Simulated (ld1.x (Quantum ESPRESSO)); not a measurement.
**Re: generating and testing a TM potential**

Do these settings give a usable potential? It is generated, then checked for transferability, scattering, ghosts and hardness.

The numbers are computed with ld1.x (Quantum ESPRESSO) 7.5 (PBE, scalar-relativistic, spin-unpolarised reference atom).

### Step 1. Settings

The settings as typed:

* element: rhenium (Re, Z = 75)
* type: norm-conserving Troullier–Martins (Kleinman–Bylander form)
* frozen core: [Xe] 4f14
* valence charge: 7
* reference configuration: 5d5 6s2 6p0
* partial waves: 6s (bound): rc 2.70 bohr; 6p (bound, empty): rc 2.50 bohr; 5d (bound): rc 2.05 bohr
* local potential: all-electron potential smoothed inside 2.05 bohr (lloc = -1)
* core correction: a·sin(br)/r model core inside 1.30 bohr

### Step 2. Generating the potential

Input file Re.in:

```
 &input
   title='Re', zed=75., rel=1, dft='PBE', iswitch=3,
   config='[Xe] 4f14 5d5 6s2 6p0',
   nld=3, rlderiv=2.95, eminld=-2.0, emaxld=5.0, deld=0.02
 /
 &inputp
   pseudotype=2, tm=.true., lloc=-1, rcloc=2.05,
   nlcc=.true., rcore=1.30,
   file_pseudopw='Re.UPF', file_wfcaegen='ae.wfc', file_wfcncgen='nc.wfc', file_beta='beta', file_chi='chi'
 /
3
6S  1  0   2.00   0.00  2.70  2.70  0.0
6P  2  1   0.00   0.00  2.50  2.50  0.0
5D  3  2   5.00   0.00  2.05  2.05  0.0
 &test
   configts(1)='5d5 6s2 6p0'
 /
```

Command:

```sh
$ ld1.x < Re.in > Re.out
```

What the program wrote to Re.out (without the banner and most projector matrices):

```text
     Program LD1 v.7.5
     --------------------------- All-electron run ----------------------------

     Re
     scalar relativistic calculation

     atomic number is 75.00
     dft =PBE   lsd =0 sic =0 latt =0  beta=0.20 tr2=1.0E-14
     Exchange-correlation= PBE
                           (   1   4   3   4   0   0   0)
     mesh =1275 r(mesh) = 100.23444 a.u. xmin = -7.00 dx = 0.01250
     1 Ry =  13.60569312 eV, c = 137.03599908

     n l     nl                  e(Ry)          e(Ha)          e(eV)
     1 0     1S 1( 2.00)     -5267.4769     -2633.7385    -71667.6744
     2 0     2S 1( 2.00)      -913.2682      -456.6341    -12425.6473
     2 1     2P 1( 6.00)      -796.8984      -398.4492    -10842.3545
     3 0     3S 1( 2.00)      -211.4388      -105.7194     -2876.7719
     3 1     3P 1( 6.00)      -177.1313       -88.5657     -2409.9947
     4 0     4S 1( 2.00)       -44.1250       -22.0625      -600.3514
     4 1     4P 1( 6.00)       -32.8744       -16.4372      -447.2790
     3 2     3D 1(10.00)      -138.2712       -69.1356     -1881.2760
     5 0     5S 1( 2.00)        -6.2658        -3.1329       -85.2509
     5 1     5P 1( 6.00)        -3.4552        -1.7276       -47.0102
     4 2     4D 1(10.00)       -18.7666        -9.3833      -255.3319
     4 3     4F 1(14.00)        -3.1096        -1.5548       -42.3086
     5 2     5D 1( 5.00)        -0.3944        -0.1972        -5.3666
     6 0     6S 1( 2.00)        -0.4368        -0.2184        -5.9431
     6 1     6P 1( 0.00)        -0.0969        -0.0485        -1.3188

     final scf error:  7.4E-15 reached in  28 iterations

     Etot =  -33384.463864 Ry,  -16692.231932 Ha, -454218.770407 eV

     Ekin =   36900.500848 Ry,   18450.250424 Ha,  502056.890627 eV
     Encl =  -82648.425118 Ry,  -41324.212559 Ha,-1124489.109253 eV
     Eh   =   13024.213036 Ry,    6512.106518 Ha,  177203.445741 eV
     Exc  =    -660.752631 Ry,    -330.376315 Ha,   -8989.997522 eV

     normalization and overlap integrals

     s(1S/1S) =  1.000000  <r> =   0.0180  <r2> =    0.0004  r(max) =   0.0112
     s(2S/2S) =  1.000000  <r> =   0.0762  <r2> =    0.0069  r(max) =   0.0644
     s(2P/2P) =  1.000000  <r> =   0.0683  <r2> =    0.0057  r(max) =   0.0527
     s(3S/3S) =  1.000000  <r> =   0.1974  <r2> =    0.0446  r(max) =   0.1818
     s(3P/3P) =  1.000000  <r> =   0.1979  <r2> =    0.0454  r(max) =   0.1795
     s(4S/4S) =  1.000000  <r> =   0.4405  <r2> =    0.2190  r(max) =   0.4148
     s(4P/4P) =  1.000000  <r> =   0.4686  <r2> =    0.2497  r(max) =   0.4306
     s(3D/3D) =  1.000000  <r> =   0.1792  <r2> =    0.0376  r(max) =   0.1470
     s(5S/5S) =  1.000000  <r> =   1.0356  <r2> =    1.2047  r(max) =   0.9347
     s(5P/5P) =  1.000000  <r> =   1.2080  <r2> =    1.6546  r(max) =   1.0592
     s(4D/4D) =  1.000000  <r> =   0.5000  <r2> =    0.2895  r(max) =   0.4415
     s(4F/4F) =  1.000000  <r> =   0.5805  <r2> =    0.4193  r(max) =   0.4148
     s(5D/5D) =  1.000000  <r> =   1.9322  <r2> =    4.5493  r(max) =   1.4120
     s(6S/6S) =  1.000000  <r> =   3.0715  <r2> =   10.8016  r(max) =   2.5728
     s(6P/6P) =  1.000000  <r> =   4.7579  <r2> =   26.7682  r(max) =   3.6510

     ------------------------ End of All-electron run ------------------------

     --------------------- Generating NC pseudopotential ---------------------

      Generating local potential from pseudized AE potential:
      Matching radius rcloc =   2.0500

      Local pseudo, rcloc= 2.029 Estimated cut-off energy=     6.11 Ry

      Computing core charge for nlcc:

       r > 1.31 : true rho core
       r < 1.31 : rho core = a sin(br)/r    a=  11.60  b=   1.96

      Integrated core pseudo-charge :  11.03

      Wfc   6S  rcut= 2.671  Using Troullier-Martins method

      Wfc   6P  rcut= 2.478  Using Troullier-Martins method

      Wfc   5D  rcut= 2.029  Using Troullier-Martins method

     ------------------- End of pseudopotential generation -------------------

     [... the all-electron block is printed once more ...]


     Computing logarithmic derivative in   2.93375
     Computing logarithmic derivative in   2.93375
     Computing the partial wave expansion
     R is outside the sphere for l=    0 j= 0.00
     R is outside the sphere for l=    1 j= 0.00
     R is outside the sphere for l=    2 j= 0.00

     ---------------------- Testing the pseudopotential ----------------------

     Re
     scalar relativistic calculation

     atomic number is 75.00   valence charge is  7.00
     dft =PBE   lsd =0 sic =0 latt =0  beta=0.20 tr2=1.0E-14
     mesh =1275 r(mesh) = 100.23444 xmin = -7.00 dx = 0.01250

     n l     nl             e AE (Ry)        e PS (Ry)    De AE-PS (Ry)
     3 2     5D   1( 5.00)       -0.39444       -0.39444        0.00000
     1 0     6S   1( 2.00)       -0.43681       -0.43681        0.00000
     2 1     6P   1( 0.00)       -0.09693       -0.09693       -0.00000

     eps = 6.3E-15  iter =  4

     Etot =  -33384.463864 Ry,  -16692.231932 Ha, -454218.770407 eV
     Etotps =   -37.785798 Ry,     -18.892899 Ha,    -514.101976 eV

     Ekin =      18.174140 Ry,       9.087070 Ha,     247.271770 eV
     Encl =     -51.906142 Ry,     -25.953071 Ha,    -706.219043 eV
     Ehrt =      19.826876 Ry,       9.913438 Ha,     269.758390 eV
     Ecxc =     -22.556648 Ry,     -11.278324 Ha,    -306.898824 eV
     (Ecc =     -15.846416 Ry,      -7.923208 Ha,    -215.601472 eV)
     Epseu=      -1.324024 Ry,      -0.662012 Ha,     -18.014269 eV

     ---------------------- End of pseudopotential test ----------------------
```

Wall time 1.7 s (1 thread of Neoverse-V1, shared host). This counts the later configuration tests of the new file too.

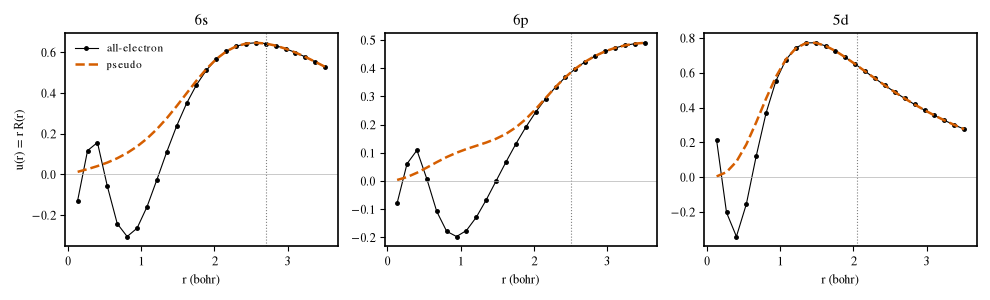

Bound waves of the atom and their pseudo partners (6s, 6p, 5d), with the matching radii dotted. The curves join 26 sampled radii, too few to resolve the innermost nodes.

### Step 3. Testing the new file in other configurations

Input file Re.test.in:

```
 &input
   title='Re', zed=75., rel=1, dft='PBE', iswitch=2,
   config='[Xe] 4f14 5d5 6s2 6p0'
 /
 &test
   file_pseudo='Re.UPF', nconf=8,
   configts(1)='5d5 6s2 6p0',
   configts(2)='5d5 6s1 6p0',
   configts(3)='5d5 6s0 6p0',
   configts(4)='5d4 6s0 6p0',
   configts(5)='5d5 6s0 6p2',
   configts(6)='5d3 6s0 6p0',
   configts(7)='5d5 6s0 6p1',
   configts(8)='5d6 6s0 6p0'
 /
```

Command:

```sh
$ ld1.x < Re.test.in > Re.test.out
```

Re.test.out, the pseudopotential blocks, each with the warnings that came before it:

```text
     ---------------------- Testing the pseudopotential ----------------------

     Re
     scalar relativistic calculation

     atomic number is 75.00   valence charge is  7.00
     dft =PBE   lsd =0 sic =0 latt =0  beta=0.20 tr2=1.0E-14
     mesh =1275 r(mesh) = 100.23444 xmin = -7.00 dx = 0.01250

     n l     nl             e AE (Ry)        e PS (Ry)    De AE-PS (Ry)
     3 2     5D   1( 5.00)       -0.39444       -0.39444        0.00000
     1 0     6S   1( 2.00)       -0.43681       -0.43681        0.00000
     2 1     6P   1( 0.00)       -0.09693       -0.09693       -0.00000

     eps = 7.3E-15  iter =  4

     Etot =  -33384.463864 Ry,  -16692.231932 Ha, -454218.770407 eV
     Etotps =   -37.785799 Ry,     -18.892899 Ha,    -514.101979 eV

     Ekin =      18.174139 Ry,       9.087070 Ha,     247.271765 eV
     Encl =     -51.906142 Ry,     -25.953071 Ha,    -706.219041 eV
     Ehrt =      19.826876 Ry,       9.913438 Ha,     269.758390 eV
     Ecxc =     -22.556648 Ry,     -11.278324 Ha,    -306.898824 eV
     (Ecc =     -15.846416 Ry,      -7.923208 Ha,    -215.601472 eV)
     Epseu=      -1.324024 Ry,      -0.662012 Ha,     -18.014268 eV

     ---------------------- End of pseudopotential test ----------------------

     ---------------------- Testing the pseudopotential ----------------------

     Re
     scalar relativistic calculation

     atomic number is 75.00   valence charge is  7.00
     dft =PBE   lsd =0 sic =0 latt =0  beta=0.20 tr2=1.0E-14
     mesh =1275 r(mesh) = 100.23444 xmin = -7.00 dx = 0.01250

     n l     nl             e AE (Ry)        e PS (Ry)    De AE-PS (Ry)
     3 2     5D   1( 5.00)       -0.95120       -0.94960       -0.00160
     1 0     6S   1( 1.00)       -0.93218       -0.93367        0.00149
     2 1     6P   1( 0.00)       -0.51217       -0.51698        0.00481

     eps = 8.7E-16  iter =  7

     Etot =  -33383.784153 Ry,  -16691.892077 Ha, -454209.522475 eV
     Etotps =   -37.105172 Ry,     -18.552586 Ha,    -504.841578 eV
     dEtot_ae =       0.679710 Ry
     dEtot_ps =       0.680627 Ry,   Delta E=      -0.000916 Ry

     Ekin =      18.711150 Ry,       9.355575 Ha,     254.578172 eV
     Encl =     -48.002554 Ry,     -24.001277 Ha,    -653.108013 eV
     Ehrt =      16.170901 Ry,       8.085451 Ha,     220.016323 eV
     Ecxc =     -22.190375 Ry,     -11.095188 Ha,    -301.915437 eV
     (Ecc =     -15.846416 Ry,      -7.923208 Ha,    -215.601472 eV)
     Epseu=      -1.794295 Ry,      -0.897147 Ha,     -24.412622 eV

     ---------------------- End of pseudopotential test ----------------------

     Warning: n=2, l=1 expected 0 nodes, found 1
     ---------------------- Testing the pseudopotential ----------------------

     Re
     scalar relativistic calculation

     atomic number is 75.00   valence charge is  7.00
     dft =PBE   lsd =0 sic =0 latt =0  beta=0.20 tr2=1.0E-14
     mesh =1275 r(mesh) = 100.23444 xmin = -7.00 dx = 0.01250

     n l     nl             e AE (Ry)        e PS (Ry)    De AE-PS (Ry)
     3 2     5D   1( 5.00)       -1.57405       -1.57150       -0.00255
     1 0     6S   1( 0.00)       -1.47497       -1.47909        0.00412
     2 1     6P   1( 0.00)       -0.98431       -1.04867        0.06435  !

     eps = 2.8E-17  iter =  7

     Etot =  -33382.584513 Ry,  -16691.292256 Ha, -454193.200530 eV
     Etotps =   -35.902448 Ry,     -17.951224 Ha,    -488.477695 eV
     dEtot_ae =       1.879351 Ry
     dEtot_ps =       1.883350 Ry,   Delta E=      -0.003999 Ry

     Ekin =      19.220502 Ry,       9.610251 Ha,     261.508255 eV
     Encl =     -43.540938 Ry,     -21.770469 Ha,    -592.404643 eV
     Ehrt =      12.655110 Ry,       6.327555 Ha,     172.181547 eV
     Ecxc =     -21.788384 Ry,     -10.894192 Ha,    -296.446067 eV
     (Ecc =     -15.846416 Ry,      -7.923208 Ha,    -215.601472 eV)
     Epseu=      -2.448739 Ry,      -1.224369 Ha,     -33.316789 eV

     ---------------------- End of pseudopotential test ----------------------

     Warning: n=1, l=0 expected 0 nodes, found 1
     ---------------------- Testing the pseudopotential ----------------------

     Re
     scalar relativistic calculation

     atomic number is 75.00   valence charge is  7.00
     dft =PBE   lsd =0 sic =0 latt =0  beta=0.20 tr2=1.0E-14
     mesh =1275 r(mesh) = 100.23444 xmin = -7.00 dx = 0.01250

     n l     nl             e AE (Ry)        e PS (Ry)    De AE-PS (Ry)
     3 2     5D   1( 4.00)       -2.42984       -2.44224        0.01240  !
     1 0     6S   1( 0.00)       -2.16150       -2.23404        0.07255  !
     2 1     6P   1( 0.00)       -1.57807       -2.02432        0.44625  !

     eps = 1.8E-18  iter =  7

     Etot =  -33380.590613 Ry,  -16690.295306 Ha, -454166.072145 eV
     Etotps =   -33.904454 Ry,     -16.952227 Ha,    -461.293590 eV
     dEtot_ae =       3.873251 Ry
     dEtot_ps =       3.881345 Ry,   Delta E=      -0.008094 Ry

     Ekin =      16.930417 Ry,       8.465208 Ha,     230.350058 eV
     Encl =     -36.365155 Ry,     -18.182577 Ha,    -494.773136 eV
     Ehrt =       8.602973 Ry,       4.301487 Ha,     117.049411 eV
     Ecxc =     -20.863033 Ry,     -10.431517 Ha,    -283.856029 eV
     (Ecc =     -15.846416 Ry,      -7.923208 Ha,    -215.601472 eV)
     Epseu=      -2.209655 Ry,      -1.104828 Ha,     -30.063894 eV

     ---------------------- End of pseudopotential test ----------------------

     ---------------------- Testing the pseudopotential ----------------------

     Re
     scalar relativistic calculation

     atomic number is 75.00   valence charge is  7.00
     dft =PBE   lsd =0 sic =0 latt =0  beta=0.20 tr2=1.0E-14
     mesh =1275 r(mesh) = 100.23444 xmin = -7.00 dx = 0.01250

     n l     nl             e AE (Ry)        e PS (Ry)    De AE-PS (Ry)
     3 2     5D   1( 5.00)       -0.60560       -0.58804       -0.01756  !
     1 0     6S   1( 0.00)       -0.58784       -0.58155       -0.00629  !
     2 1     6P   1( 2.00)       -0.20409       -0.20130       -0.00279

     eps = 1.8E-15  iter = 12

     Etot =  -33383.738093 Ry,  -16691.869046 Ha, -454208.895785 eV
     Etotps =   -37.061665 Ry,     -18.530833 Ha,    -504.249643 eV
     dEtot_ae =       0.725771 Ry
     dEtot_ps =       0.724133 Ry,   Delta E=       0.001638 Ry

     Ekin =      19.061094 Ry,       9.530547 Ha,     259.339394 eV
     Encl =     -50.554264 Ry,     -25.277132 Ha,    -687.825803 eV
     Ehrt =      18.517092 Ry,       9.258546 Ha,     251.937873 eV
     Ecxc =     -22.376358 Ry,     -11.188179 Ha,    -304.445856 eV
     (Ecc =     -15.846416 Ry,      -7.923208 Ha,    -215.601472 eV)
     Epseu=      -1.709230 Ry,      -0.854615 Ha,     -23.255252 eV

     ---------------------- End of pseudopotential test ----------------------

     ---------------------- Testing the pseudopotential ----------------------

     Re
     scalar relativistic calculation

     atomic number is 75.00   valence charge is  7.00
     dft =PBE   lsd =0 sic =0 latt =0  beta=0.20 tr2=1.0E-14
     mesh =1275 r(mesh) = 100.23444 xmin = -7.00 dx = 0.01250

     n l     nl             e AE (Ry)        e PS (Ry)    De AE-PS (Ry)
     3 2     5D   1( 3.00)       -3.36947       -3.41128        0.04181  !
     1 0     6S   1( 0.00)       -2.90976       -3.34002        0.43025  !
     2 1     6P   1( 0.00)       -2.23755       -2.23755        0.00000

     eps = 5.0E-15  iter =  5

     Etot =  -33377.697909 Ry,  -16688.848954 Ha, -454126.714899 eV
     Etotps =   -30.985246 Ry,     -15.492623 Ha,    -421.575753 eV
     dEtot_ae =       6.765955 Ry
     dEtot_ps =       6.800552 Ry,   Delta E=      -0.034597 Ry

     Ekin =      13.840928 Ry,       6.920464 Ha,     188.315418 eV
     Encl =     -28.293129 Ry,     -14.146564 Ha,    -384.947631 eV
     Ehrt =       5.093461 Ry,       2.546731 Ha,      69.300069 eV
     Ecxc =     -19.780591 Ry,      -9.890296 Ha,    -269.128658 eV
     (Ecc =     -15.846416 Ry,      -7.923208 Ha,    -215.601472 eV)
     Epseu=      -1.845915 Ry,      -0.922957 Ha,     -25.114951 eV

     ---------------------- End of pseudopotential test ----------------------

     ---------------------- Testing the pseudopotential ----------------------

     Re
     scalar relativistic calculation

     atomic number is 75.00   valence charge is  7.00
     dft =PBE   lsd =0 sic =0 latt =0  beta=0.20 tr2=1.0E-14
     mesh =1275 r(mesh) = 100.23444 xmin = -7.00 dx = 0.01250

     n l     nl             e AE (Ry)        e PS (Ry)    De AE-PS (Ry)
     3 2     5D   1( 5.00)       -1.04989       -1.01603       -0.03386  !
     1 0     6S   1( 0.00)       -1.00221       -0.98893       -0.01327  !
     2 1     6P   1( 1.00)       -0.56827       -0.56435       -0.00393

     eps = 1.3E-15  iter = 13

     Etot =  -33383.357375 Ry,  -16691.678688 Ha, -454203.715864 eV
     Etotps =   -36.684579 Ry,     -18.342289 Ha,    -499.119121 eV
     dEtot_ae =       1.106488 Ry
     dEtot_ps =       1.101220 Ry,   Delta E=       0.005269 Ry

     Ekin =      19.144038 Ry,       9.572019 Ha,     260.467900 eV
     Encl =     -47.660985 Ry,     -23.830493 Ha,    -648.460736 eV
     Ehrt =      15.745624 Ry,       7.872812 Ha,     214.230125 eV
     Ecxc =     -22.152739 Ry,     -11.076369 Ha,    -301.403365 eV
     (Ecc =     -15.846416 Ry,      -7.923208 Ha,    -215.601472 eV)
     Epseu=      -1.760516 Ry,      -0.880258 Ha,     -23.953045 eV

     ---------------------- End of pseudopotential test ----------------------

     ---------------------- Testing the pseudopotential ----------------------

     Re
     scalar relativistic calculation

     atomic number is 75.00   valence charge is  7.00
     dft =PBE   lsd =0 sic =0 latt =0  beta=0.20 tr2=1.0E-14
     mesh =1275 r(mesh) = 100.23444 xmin = -7.00 dx = 0.01250

     n l     nl             e AE (Ry)        e PS (Ry)    De AE-PS (Ry)
     3 2     5D   1( 6.00)       -0.82340       -0.81808       -0.00532  !
     1 0     6S   1( 0.00)       -0.86352       -0.86917        0.00565  !
     2 1     6P   1( 0.00)       -0.47052       -0.47484        0.00432

     eps = 1.3E-15  iter = 10

     Etot =  -33383.773216 Ry,  -16691.886608 Ha, -454209.373661 eV
     Etotps =   -37.086451 Ry,     -18.543226 Ha,    -504.586872 eV
     dEtot_ae =       0.690648 Ry
     dEtot_ps =       0.699347 Ry,   Delta E=      -0.008699 Ry

     Ekin =      20.704325 Ry,      10.352162 Ha,     281.696686 eV
     Encl =     -49.626623 Ry,     -24.813312 Ha,    -675.204603 eV
     Ehrt =      16.935631 Ry,       8.467815 Ha,     230.420992 eV
     Ecxc =     -22.526462 Ry,     -11.263231 Ha,    -306.488130 eV
     (Ecc =     -15.846416 Ry,      -7.923208 Ha,    -215.601472 eV)
     Epseu=      -2.573321 Ry,      -1.286661 Ha,     -35.011817 eV

     ---------------------- End of pseudopotential test ----------------------
```

Excitation and ionisation energies from 5d5 6s2 6p0, with the error of the potential. A star marks tests that logged a warning.

| valence configuration | charge | ΔE all-electron (eV) | error AE − PS (meV) |
| --- | --- | --- | --- |
| 5d5 6s1 6p0 | +1 | 9.248 | -12 |
| 5d5 6s0 6p0 * | +2 | 25.570 | -54 |
| 5d4 6s0 6p0 * | +3 | 52.698 | -110 |
| 5d5 6s0 6p2 | 0 | 9.875 | +22 |
| 5d3 6s0 6p0 | +4 | 92.056 | -471 |
| 5d5 6s0 6p1 | +1 | 15.055 | +72 |
| 5d6 6s0 6p0 | +1 | 9.397 | -118 |

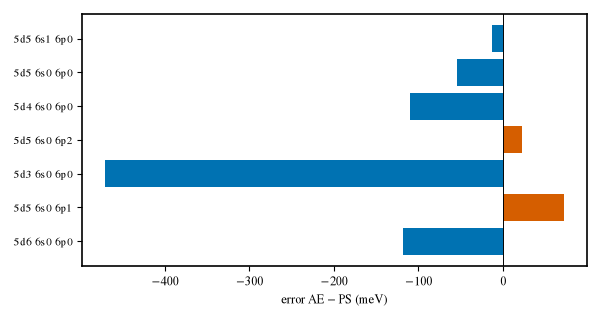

Error of the potential in each test configuration.

### Step 4. Does it scatter like the atom?

Taken from the files of the generation run. The phase is arctan(r·u′/u) with u = r·R, unwrapped, with energies in Ry. A pole is an energy at which the radial function vanishes at the test radius. The pseudo phase is shifted by a multiple of π to meet the all-electron one at the reference energy. Levels narrower than the energy grid can be missing from the poles. The last column is the largest difference on the grid between −1 and +1 Ry.

| channel | radius (bohr) | reference (Ry) | poles AE | poles PS | window around the reference with phases within 0.05 rad (Ry) | largest difference near zero (rad) |
| --- | --- | --- | --- | --- | --- | --- |
| s | 2.93 | -0.44 | 1.09 | 1.05 | below 2.6 | 0.004 |
| p | 2.93 | -0.10 | 2.46 | 0.19, 2.96 | below 0.1 | 3.000 |
| d | 2.93 | -0.39 | -0.07, 4.87 | -0.07, 4.90 | the whole range | 0.001 |

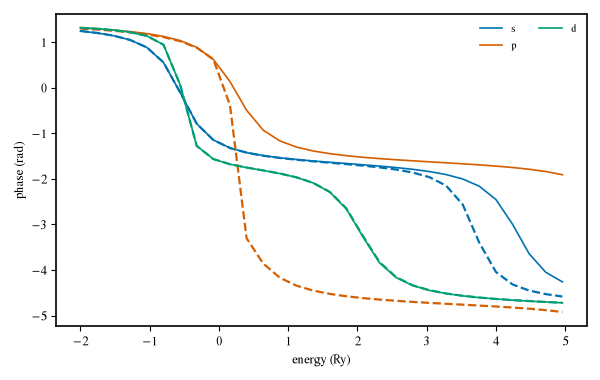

Phases by channel: all-electron solid, pseudo dashed.

### Step 5. Cutoff and ghost test in a Bessel basis

A separate test, outside the generator: the pseudo-atom's Hamiltonian at the reference potential is diagonalised in spherical Bessel functions j_l(qr) that vanish at 20 bohr, with q² up to the cutoff.

All-electron valence levels (Ry): 6s -0.4368, 6p -0.0969, 5d -0.3944. The lowest levels of each channel (Ry) by cutoff; the last column sums, over occupied levels, occupation times the distance from the level at 400 Ry. A positive value at high cutoff is not a bound level.

```tsv
cutoff (Ry)	s #1	s #2	p #1	d #1	f #1	Σ f·Δε (mRy)
8	-1.0962	-0.4288	-0.0951	-0.0613	0.1113	1681.9
12	-2.1308	-0.4344	-0.0953	-0.2043	0.1113	955.5
15	-2.4103	-0.4358	-0.0961	-0.2691	0.1113	628.8
21	-2.6654	-0.4367	-0.0967	-0.3660	0.1113	142.6
25	-2.6862	-0.4367	-0.0967	-0.3816	0.1113	64.7
35	-2.6971	-0.4368	-0.0969	-0.3940	0.1113	2.3
40	-2.6977	-0.4368	-0.0969	-0.3944	0.1113	0.4
50	-2.6980	-0.4368	-0.0969	-0.3944	0.1113	0.2
400	-2.6981	-0.4368	-0.0969	-0.3944	0.1113	0.0
```

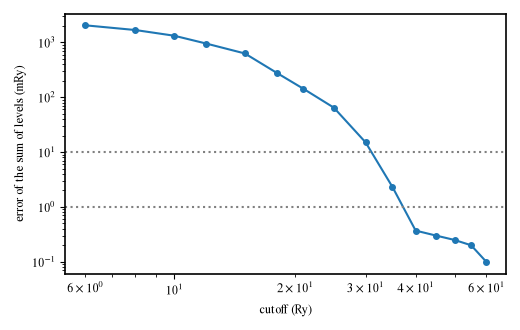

Occupation-weighted error of the valence levels against the cutoff; the dotted lines mark 10 and 1 mRy.

The sum stays within 10 mRy from 35 Ry and within 1 mRy from 40 Ry. The sum leaves out empty levels, which can need more. Ghost test: ghost state, bound below the all-electron valence or empty levels of the same l: s at -36.7 eV.

### Step 6. Results

| quantity | value |
| --- | --- |
| cutoffs for 10 and 1 mRy, occupied levels | 35 Ry and 40 Ry |
| bound ghosts | s at -36.71 eV |
| largest test error (AE − PS) | -471 meV, for 5d3 6s0 6p0 |
| largest phase difference near zero energy, channels read | 3.000 rad |

In words: A bound ghost (s) makes it unfit for use: electrons can fall into a state that the atom doesn't have. By total energies transferability is poor: the largest error is 471 meV on 92.1 eV, for 5d3 6s0 6p0. That test lies far up in energy; among those under 40 eV, nearer to bonding, the largest error is 118 meV. By its cutoff, 35 Ry for the looser tolerance, it is soft on the atom at that tolerance. The slowest occupied level is 5d: taken alone it needs 35 Ry to come within 1 mRy, against 15 Ry for 6s. Near zero energy the largest phase difference among the channels read is 3.00 rad, in the p channel. A step near π is an extra or missing state, not a misfit of shape. The pseudo curves have a pole with no partner nearby in the atom's: p at 0.19 Ry. At positive energy that is a spurious or a displaced resonance. All of this concerns the isolated atom, not yet a solid.
